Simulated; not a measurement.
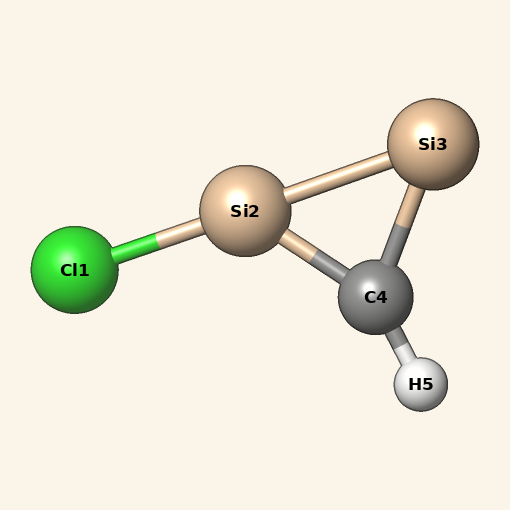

Atoms carry their numbers in the input. The geometry was computed by an optimisation with PBE0-D4/def2-TZVP. No frequency run is at hand to confirm it as a minimum.

List the bonds and their lengths.

```tsv
bond	length (Å)
Cl1–Si2	2.043
Si2–Si3	2.255
Si2–C4	1.724
Si3–C4	1.841
C4–H5	1.084
```

The PBE0-D4/def2-TZVP run behind this (5 atoms in its input) took 15 s (wall time) on 2 threads of Arm Neoverse V1. The host was shared with other jobs. The program was a development build.
